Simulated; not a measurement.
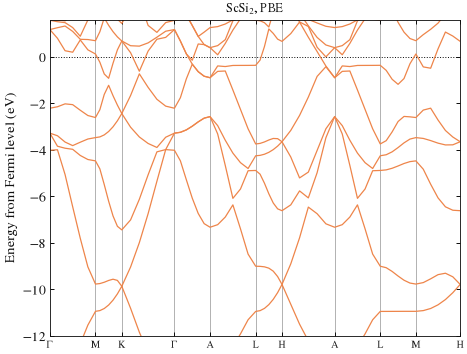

Band structure. Energies are counted from the Fermi level. The path runs straight from each named point to the next. The path has few k points, so lines between them are rough.

**Which Bravais lattice do the labels of the path belong to?**

A hexagonal (primitive) lattice: the path Γ–M–K–Γ–A–L–H–A–L–M–H runs through the special points of its Brillouin zone.

Structure: ScSi₂, space group P6/mmm, 3 atoms in the cell, a structure borrowed from another compound.

Method: DFT with PBE, PAW plane waves, no spin polarisation, 11×11×8 k mesh, 420 eV cutoff, Fermi-Dirac smearing of 0.1 eV.

**Is there a gap at the Fermi level?**

A metal: bands cross the Fermi level along this path.

**Which levels at L lie nearest to the Fermi level?**

At L the nearest levels lie 0.36 eV below and 1.58 eV above the Fermi level.

The structure was built from a prototype or by substitution, so it need not be a known phase. The cell is at 25 GPa in this functional.

Run time: the run behind this (3 atoms in its input) took 89 s of wall time on one thread (processor not recorded). The program was a development build.
